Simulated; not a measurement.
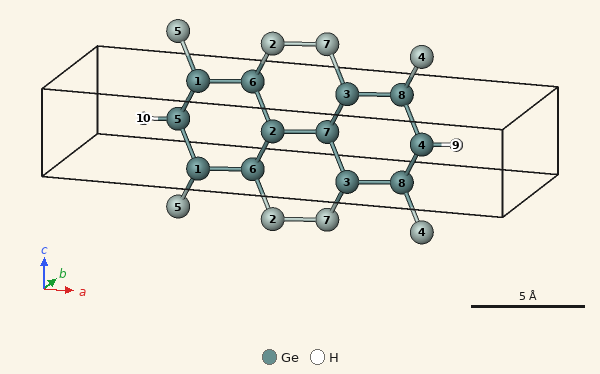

The structure as given in the input (ball-and-stick view of the cell of the calculation, with the vacuum cut short, seen slightly off an axis; neighbours outside the cell are drawn fainter; atoms are numbered from 1 in the order of the input). An atom can appear more than once, as a periodic image. Near neighbours in the periodic cell (some may lie outside the picture): Ge has 3 Ge at 2.43 Å; Ge has 2 Ge at 2.43 Å and 1 H at 1.54 Å; H has 1 Ge at 1.54 Å.

## Run report: Ge$_{4}$H, geometry relaxation (part 1 of 3)

- system: Ge$_{4}$H (10 atoms in the cell)
- method: DFT PBE, scalar-relativistic, plane waves, PAW, spin-polarised

It belongs to a series of runs on one base structure; here: zigzag ribbon, 4 formula units a period, edges capped with H, edge spins opposed. Figures and captions count atoms from 1; the log counts them from 0 in places.

Input
```yaml
crystal:
  lattice:
    - [23.6, 0.0, 0.0]
    - [0.0, 10.0, 0.0]
    - [0.0, 0.0, 4.0438254716]
  atoms:
    - { symbol: Ge, position: [0.3021437522, 0.4661011529, 0.0] }
    - { symbol: Ge, position: [0.450535938, 0.4661011529, 0.5] }
    - { symbol: Ge, position: [0.5989281239, 0.4661011529, 0.0] }
    - { symbol: Ge, position: [0.7473203098, 0.4661011529, 0.5], spin: -1.0 }
    - { symbol: Ge, position: [0.2526796902, 0.5338988471, 0.5], spin: 1.0 }
    - { symbol: Ge, position: [0.4010718761, 0.5338988471, 0.0] }
    - { symbol: Ge, position: [0.549464062, 0.5338988471, 0.5] }
    - { symbol: Ge, position: [0.6978562478, 0.5338988471, 1.0] }
    - { symbol: H, position: [0.8099858223, 0.5090472544, 0.5] }
    - { symbol: H, position: [0.1900141777, 0.4909527456, 0.5] }
basis:
  ecutwfc: 420
kpoints:
  mp_grid: { grid: [1, 1, 22] }
hamiltonian:
  xc: pbe
scf:
  occupations: { method: gaussian, width: 0.05 }
output:
  forces: true
  stress: true
  eigenvalues: true
  populations: true
  write_density: true
  write_potential: true
  elf: true
  volumetric_format: npy
magnetization:
  spin_polarized: true
relax:
  adjacent_minimum: "off"
  f_tol: 0.02
  max_steps: 45
  cell: { fix: [a, b, alpha, beta, gamma], stress_tol: 0.03 }
```

Run as:
```bash
dft run input.yaml --threads 4 --pin off --max-ram 11264MiB --backend cpu --events-out ev --progress --plain --runs-dir out
```

The program's output
```
Engine: dft, x86_64-unknown-linux-gnu
Pseudopotentials: kind: paw
Pseudopotential: Ge, paw, valence charge 14, recommended cutoff 420 eV (normal), Ge.paw
Pseudopotential: H, paw, valence charge 1, recommended cutoff 420 eV (normal), H.paw
Functional definition: PBE
  parameter kappa = 0.804
  parameter beta = 0.06672455060314922
  exchange = pbe_x(kappa = kappa, mu = beta*pi^2/3)
  correlation = pbe_c(beta = beta)
Crystal: 10 atoms, lattice volume = 954.343 Å³
Basis set: ecut = 420 eV, 18639 PW (Γ), exchange–correlation on 320×144×60 points (8 copies of the dense FFT grid, shifted against one another)
Bands: 70, of which v1, the nominal top of the filled ones, is band 57 counted from 1 (56 counted from 0)
Symmetry: 2 space group operations
Space group: Pm (ITA 6), of the structure as read, at distance tolerance 9.8e-5 Å
Magnetic group: BNS 10.44 (UNI 51), of the structure as read, at distance tolerance 9.8e-5 Å
k-points: 12 of 22
Non-local potential: Ge, projectors of the file, l = 0: 2, l = 1: 2, l = 2: 3, l = 3: 1
Non-local potential: H, projectors of the file, l = 0: 2, l = 1: 1
PAW form: soft (Blöchl's): semilocal exchange-correlation on the pseudo side does not see the compensation charge
PAW one-centre angular grid: Ge, 590 points (default); XC on 64 Gauss nodes
PAW one-centre angular grid: H, 110 points (default); XC on 64 Gauss nodes
Initial density: superposition of atomic densities (neutral atoms: chi_scale 0, normalization atom)
Starting moments: Σ|m| = 2 μB on 2 of 10 sites
Starting magnetic order: antiferromagnet; an inversion exchanges its spin sublattices: spin-degenerate at every k-point
Initial wavefunctions: pseudopotential atomic-orbital guess
Functional: x = pbe(κ = 0.804, μ = 0.2195149727645171), c = pbe(β = 0.06672455060314922)
iter 1 solved again at ethr=3.06e-3 eV; its pass at ethr=3.10e-3 eV (dr2=3.49e0 eV) is discarded
SCF iter   1: F=—  HF=-34387.464971 eV  |F-HF|=—  |Δ(HF+E_count)|=         —  Δρ=2.30e-2 (↑2.30e-2 ↓2.30e-2)  dr2=3.51e0  dr2_m=3.85e0  M=-0.000 μB ∫|m|=0.556 μB  β_m=0.30  ethr=3.06e-3  ⟨swp⟩=1.4  Hψ=8503  notcnv=0
preconditioner: auto → Resta (q_TF=auto, 1.915 Å⁻¹)  ε∞=1.7  [insulator: Δε(μ)=0.144 eV  Ē_g=8.205 eV  σ=0.050 eV  W_gap=0.96  n_scr=114 (ndim 8)  ℏωp=7.0 eV  f_vac=0.673  D(μ)=0.50/eV (n_scr^D=2)  ε∞_Penn≈1.7  vacuum switching on, ρ_ref=4.9e-3 e/Å³]
spin=Collinear: Resta preconditioning applied to the charge; magnetization (m = ρ↑ − ρ↓) channel mixes plain (no charge-response kernel on spin).
SCF iter   2: F=—  HF=-34387.035286 eV  |F-HF|=—  |Δ(HF+E_count)|=   4.30e-1  Δρ=1.61e-2 (↑1.61e-2 ↓1.61e-2)  dr2=1.62e0  dr2_m=1.91e0  M=-0.000 μB ∫|m|=0.580 μB  β_m=0.30  ethr=3.06e-3  ⟨swp⟩=2.7  Hψ=1926  notcnv=0
SCF iter   3: F=—  HF=-34386.656818 eV  |F-HF|=—  |Δ(HF+E_count)|=   3.78e-1  Δρ=1.05e-2 (↑1.05e-2 ↓1.05e-2)  dr2=9.99e-2  dr2_m=9.49e-1  M=-0.000 μB ∫|m|=0.596 μB  β_m=0.30  ethr=1.42e-3  ⟨swp⟩=3.0  Hψ=2612  notcnv=0  defer=140
SCF iter   4: F=—  HF=-34386.699271 eV  |F-HF|=—  |Δ(HF+E_count)|=   4.25e-2  Δρ=7.39e-3 (↑7.39e-3 ↓7.39e-3)  dr2=2.29e-2  dr2_m=4.72e-1  M=0.000 μB ∫|m|=0.625 μB  β_m=0.30  ethr=8.76e-5  ⟨swp⟩=2.2  Hψ=1890  notcnv=0  defer=140
SCF iter   5: F=—  HF=-34386.729691 eV  |F-HF|=—  |Δ(HF+E_count)|=   3.04e-2  Δρ=5.19e-3 (↑5.19e-3 ↓5.19e-3)  dr2=3.33e-3  dr2_m=2.35e-1  M=-0.000 μB ∫|m|=0.646 μB  β_m=0.30  ethr=2.01e-5  ⟨swp⟩=2.0  Hψ=2008  notcnv=0  defer=140
SCF iter   6: F=—  HF=-34386.744981 eV  |F-HF|=—  |Δ(HF+E_count)|=   1.53e-2  Δρ=3.66e-3 (↑3.66e-3 ↓3.66e-3)  dr2=6.51e-4  dr2_m=1.17e-1  M=0.000 μB ∫|m|=0.665 μB  β_m=0.30  ethr=2.92e-6  ⟨swp⟩=2.0  Hψ=2224  notcnv=0  defer=140
Mixer restart at iter 6: flushing history
spin-set hold released at iteration 6 (site moments contracting): the magnetisation degrees of freedom join the quasi-Newton model from the next iteration; the mixer history was flushed
SCF iter   7: F=—  HF=-34386.751444 eV  |F-HF|=—  |Δ(HF+E_count)|=   6.46e-3  Δρ=2.58e-3 (↑2.58e-3 ↓2.58e-3)  dr2=3.09e-4  dr2_m=5.83e-2  M=-0.000 μB ∫|m|=0.684 μB  β_m=0.65  ethr=5.71e-7  ⟨swp⟩=2.0  Hψ=2482  notcnv=0  defer=140
SCF iter   8: F=—  HF=-34386.759176 eV  |F-HF|=—  |Δ(HF+E_count)|=   7.73e-3  Δρ=1.12e-4 (↑9.63e-5 ↓1.12e-4)  dr2=1.48e-3  dr2_m=7.21e-5  M=0.000 μB ∫|m|=0.755 μB  β_m=0.54  ethr=2.71e-7  ⟨swp⟩=3.0  Hψ=3154  notcnv=0  defer=140
SCF iter   9: F=—  HF=-34386.759188 eV  |F-HF|=—  |Δ(HF+E_count)|=   1.21e-5  Δρ=9.75e-5 (↑9.75e-5 ↓8.06e-5)  dr2=8.43e-4  dr2_m=5.83e-5  M=-0.000 μB ∫|m|=0.761 μB  β_m=0.43  ethr=2.71e-7  ⟨swp⟩=2.0  Hψ=1900  notcnv=0  defer=140
SCF iter  10: F=—  HF=-34386.759226 eV  |F-HF|=—  |Δ(HF+E_count)|=   3.77e-5  Δρ=6.92e-5 (↑6.92e-5 ↓6.91e-5)  dr2=1.25e-4  dr2_m=3.97e-5  M=-0.000 μB ∫|m|=0.771 μB  β_m=0.72  ethr=2.71e-7  ⟨swp⟩=1.9  Hψ=1721  notcnv=0  defer=140
SCF iter  11: F=—  HF=-34386.759407 eV  |F-HF|=—  |Δ(HF+E_count)|=   1.81e-4  Δρ=6.17e-5 (↑6.17e-5 ↓3.87e-5)  dr2=4.87e-4  dr2_m=1.80e-5  M=-0.000 μB ∫|m|=0.787 μB  β_m=0.53  ethr=1.10e-7  ⟨swp⟩=2.0  Hψ=1944  notcnv=0  defer=140  recentre
SCF iter  12: F=—  HF=-34386.759445 eV  |F-HF|=—  |Δ(HF+E_count)|=   3.80e-5  Δρ=2.47e-5 (↑2.32e-5 ↓2.47e-5)  dr2=1.31e-5  dr2_m=4.68e-6  M=0.000 μB ∫|m|=0.804 μB  β_m=0.51  ethr=1.10e-7  ⟨swp⟩=2.0  Hψ=1962  notcnv=0  defer=140
SCF iter  13: F=—  HF=-34386.759566 eV  |F-HF|=—  |Δ(HF+E_count)|=   1.21e-4  Δρ=1.06e-5 (↑1.06e-5 ↓1.05e-5)  dr2=4.49e-7  dr2_m=9.41e-7  M=0.000 μB ∫|m|=0.814 μB  β_m=0.66  ethr=1.15e-8  ⟨swp⟩=2.8  Hψ=3307  notcnv=0  defer=140
SCF iter  14: F=—  HF=-34386.759571 eV  |F-HF|=—  |Δ(HF+E_count)|=   4.94e-6  Δρ=3.42e-6 (↑3.38e-6 ↓3.42e-6)  dr2=2.10e-7  dr2_m=8.42e-8  M=0.000 μB ∫|m|=0.820 μB  β_m=0.60  ethr=3.94e-10  ⟨swp⟩=3.0  Hψ=3284  notcnv=0  defer=140
SCF iter  15: F=—  HF=-34386.759571 eV  |F-HF|=—  |Δ(HF+E_count)|=   3.20e-7  Δρ=1.46e-6 (↑1.46e-6 ↓1.46e-6)  dr2=5.53e-9  dr2_m=1.77e-8  M=0.000 μB ∫|m|=0.821 μB  β_m=0.80  ethr=8.77e-11  ⟨swp⟩=21.0  Hψ=12602  notcnv=0
SCF iter  16: F=—  HF=-34386.759571 eV  |F-HF|=—  |Δ(HF+E_count)|=   6.94e-8  Δρ=6.50e-7 (↑6.37e-7 ↓6.50e-7)  dr2=1.99e-9  dr2_m=3.37e-9  M=-0.000 μB ∫|m|=0.821 μB  β_m=0.90  ethr=4.85e-12  ⟨swp⟩=9.0  Hψ=9685  notcnv=0
SCF iter  17: F=—  HF=-34386.759571 eV  |F-HF|=—  |Δ(HF+E_count)|=   1.49e-8  Δρ=3.29e-7 (↑3.29e-7 ↓2.90e-7)  dr2=8.15e-9  dr2_m=4.01e-10  M=0.000 μB ∫|m|=0.821 μB  β_m=0.72  ethr=1.75e-12  ⟨swp⟩=8.0  Hψ=9272  notcnv=0
SCF iter  18: F=-34386.759571 eV  HF=-34386.759571 eV  |F-HF|=6.77e-10  |Δ(HF+E_count)|=  5.02e-10  Δρ=1.36e-7 (↑1.06e-7 ↓1.36e-7)  dr2=9.70e-10  dr2_m=9.64e-11  M=-0.000 μB ∫|m|=0.821 μB  ethr=1.75e-12  ⟨swp⟩=8.0  Hψ=8503  notcnv=0
SCF 1 converged in 18 iterations: F = -34386.759571 eV  dr2 = 9.70e-10
  greatest PAW one-centre occupation: 0.998 electrons in one spin orbital (limit 2), on the Ge atom at site 3 (counted from 0), in its partial waves of l = 2
relax step   1: F+E_penalty+E_count = -34386.75957130 eV  Δ(F+E_penalty+E_count) = +0.000e0 eV  max|allowed force component| = 6.812e-1 eV/Å  Δτ_max = 0.0000 Å  P = -0.065 GPa  Ω = 954.343 Å³  fix = [a, b, alpha, beta, gamma]  reactions: a +0.018, b +0.020 GPa; gamma -0.144 GPa/rad  (18 SCF iters, dr2 threshold 1.00e-7 eV, accepted)
Crystal: 10 atoms, lattice volume = 955.777 Å³
Basis set: ecut = 420 eV, 18663 PW (Γ), exchange–correlation on 320×144×60 points (8 copies of the dense FFT grid, shifted against one another)
Initial density: handed on by an earlier stage of this run
Starting moments: Σ|m| = 2 μB on 2 of 10 sites; this step starts from the density that it was given
Initial wavefunctions: those handed on with the density
iter 1 solved again at ethr=4.66e-5 eV; its pass at ethr=3.10e-3 eV (dr2=5.31e-2 eV) is discarded
SCF iter   1: F=—  HF=-34386.511879 eV  |F-HF|=—  |Δ(HF+E_count)|=         —  Δρ=6.46e-3 (↑6.46e-3 ↓6.46e-3)  dr2=5.49e-2  dr2_m=3.45e-1  M=-0.000 μB ∫|m|=0.816 μB  β_m=0.30  ethr=4.66e-5  ⟨swp⟩=2.6  Hψ=6693  notcnv=0
preconditioner: auto → Resta (q_TF=auto, 1.914 Å⁻¹)  ε∞=1.8  [insulator: Δε(μ)=0.279 eV  Ē_g=7.915 eV  σ=0.050 eV  W_gap=1.00  n_scr=114 (ndim 8)  ℏωp=7.0 eV  f_vac=0.704  D(μ)=0.00/eV (n_scr^D=0)  ε∞_Penn≈1.8  vacuum switching on, ρ_ref=4.5e-3 e/Å³]
spin=Collinear: Resta preconditioning applied to the charge; magnetization (m = ρ↑ − ρ↓) channel mixes plain (no charge-response kernel on spin).
SCF iter   2: F=—  HF=-34386.650265 eV  |F-HF|=—  |Δ(HF+E_count)|=   1.38e-1  Δρ=4.54e-3 (↑4.54e-3 ↓4.54e-3)  dr2=2.32e-2  dr2_m=1.71e-1  M=-0.000 μB ∫|m|=0.811 μB  β_m=0.64  ethr=4.66e-5  ⟨swp⟩=2.0  Hψ=1946  notcnv=0
SCF iter   3: F=—  HF=-34386.800270 eV  |F-HF|=—  |Δ(HF+E_count)|=   1.50e-1  Δρ=5.91e-4 (↑5.91e-4 ↓5.91e-4)  dr2=1.41e-1  dr2_m=4.18e-4  M=0.000 μB ∫|m|=0.804 μB  β_m=0.44  ethr=2.04e-5  ⟨swp⟩=3.8  Hψ=2886  notcnv=0
SCF iter   4: F=—  HF=-34386.782771 eV  |F-HF|=—  |Δ(HF+E_count)|=   1.75e-2  Δρ=9.49e-5 (↑9.49e-5 ↓9.49e-5)  dr2=6.12e-4  dr2_m=4.31e-5  M=-0.000 μB ∫|m|=0.803 μB  β_m=0.44  ethr=2.04e-5  ⟨swp⟩=3.3  Hψ=2398  notcnv=0  defer=70
SCF iter   5: F=—  HF=-34386.783477 eV  |F-HF|=—  |Δ(HF+E_count)|=   7.06e-4  Δρ=4.63e-5 (↑4.63e-5 ↓4.62e-5)  dr2=5.25e-5  dr2_m=1.10e-5  M=0.000 μB ∫|m|=0.803 μB  β_m=0.54  ethr=5.37e-7  ⟨swp⟩=2.0  Hψ=2030  notcnv=0  defer=70
SCF iter   6: F=—  HF=-34386.783492 eV  |F-HF|=—  |Δ(HF+E_count)|=   1.55e-5  Δρ=1.63e-5 (↑1.63e-5 ↓1.63e-5)  dr2=4.70e-6  dr2_m=1.60e-6  M=-0.000 μB ∫|m|=0.803 μB  β_m=0.62  ethr=4.61e-8  ⟨swp⟩=2.6  Hψ=2716  notcnv=0  defer=70
iter 7 did not close the SCF: its close was put off for a magnetic moment that had not settled (scf_convergence_deferred on its scf_iter line)
SCF iter   7: F=-34386.783502 eV  HF=-34386.783500 eV  |F-HF|=1.51e-6  |Δ(HF+E_count)|=   8.14e-6  Δρ=5.12e-6 (↑5.12e-6 ↓5.12e-6)  dr2=4.59e-7  dr2_m=1.65e-7  M=0.000 μB ∫|m|=0.802 μB  β_m=0.70  ethr=8.77e-10  ⟨swp⟩=16.7  Hψ=14113  notcnv=0
iter 8 did not close the SCF: its close was put off for a magnetic moment that had not settled (scf_convergence_deferred on its scf_iter line)
SCF iter   8: F=-34386.783502 eV  HF=-34386.783502 eV  |F-HF|=3.27e-7  |Δ(HF+E_count)|=   1.75e-6  Δρ=1.95e-6 (↑1.84e-6 ↓1.95e-6)  dr2=4.69e-7  dr2_m=1.55e-8  M=-0.000 μB ∫|m|=0.802 μB  β_m=0.59  ethr=4.03e-10  ⟨swp⟩=10.8  Hψ=11630  notcnv=0
iter 9 did not close the SCF: its close was put off for a magnetic moment that had not settled (scf_convergence_deferred on its scf_iter line)
SCF iter   9: F=-34386.783502 eV  HF=-34386.783502 eV  |F-HF|=3.94e-7  |Δ(HF+E_count)|=   6.49e-8  Δρ=1.22e-6 (↑1.22e-6 ↓9.94e-7)  dr2=4.55e-7  dr2_m=5.44e-9  M=0.000 μB ∫|m|=0.802 μB  β_m=0.43  ethr=4.03e-10  ⟨swp⟩=8.8  Hψ=10042  notcnv=0
iter 10 did not close the SCF: its close was put off for a magnetic moment that had not settled (scf_convergence_deferred on its scf_iter line)
SCF iter  10: F=-34386.783502 eV  HF=-34386.783502 eV  |F-HF|=6.40e-10  |Δ(HF+E_count)|=   1.58e-8  Δρ=7.00e-7 (↑7.00e-7 ↓6.46e-7)  dr2=1.32e-8  dr2_m=3.39e-9  M=0.000 μB ∫|m|=0.802 μB  β_m=0.55  ethr=3.99e-10  ⟨swp⟩=8.2  Hψ=9340  notcnv=0
SCF iter  11: F=-34386.783502 eV  HF=-34386.783502 eV  |F-HF|=2.39e-9  |Δ(HF+E_count)|=   9.65e-9  Δρ=3.58e-7 (↑3.58e-7 ↓3.40e-7)  dr2=1.17e-9  dr2_m=9.98e-10  M=0.000 μB ∫|m|=0.802 μB  ethr=1.16e-11  ⟨swp⟩=6.2  Hψ=8672  notcnv=0
SCF 2 converged in 11 iterations: F = -34386.783502 eV  dr2 = 1.17e-9
  greatest PAW one-centre occupation: 0.998 electrons in one spin orbital (limit 2), on the Ge atom at site 4 (counted from 0), in its partial waves of l = 2
relax step   2: F+E_penalty+E_count = -34386.78350203 eV  Δ(F+E_penalty+E_count) = -2.393e-2 eV  max|allowed force component| = 9.649e-2 eV/Å  Δτ_max = 0.0952 Å  P = +0.037 GPa  Ω = 955.777 Å³  energy of the carried Pulay correction = -8.101e-5 eV  fix = [a, b, alpha, beta, gamma]  reactions: a +0.148, b -0.003 GPa; gamma +0.010 GPa/rad  (11 SCF iters, dr2 threshold 1.00e-6 eV, accepted)
Crystal: 10 atoms, lattice volume = 953.670 Å³
iter 1 solved again at ethr=1.22e-5 eV; its pass at ethr=3.10e-3 eV (dr2=1.40e-2 eV) is discarded
```

The PBE cell relaxation behind this (10 atoms in its input) took 2.8 min of wall time on 4 threads of Intel Xeon 6975P-C (Granite Rapids), with a peak memory of 2.5 GiB. The host was shared, so the time is rough. The program was a development build.
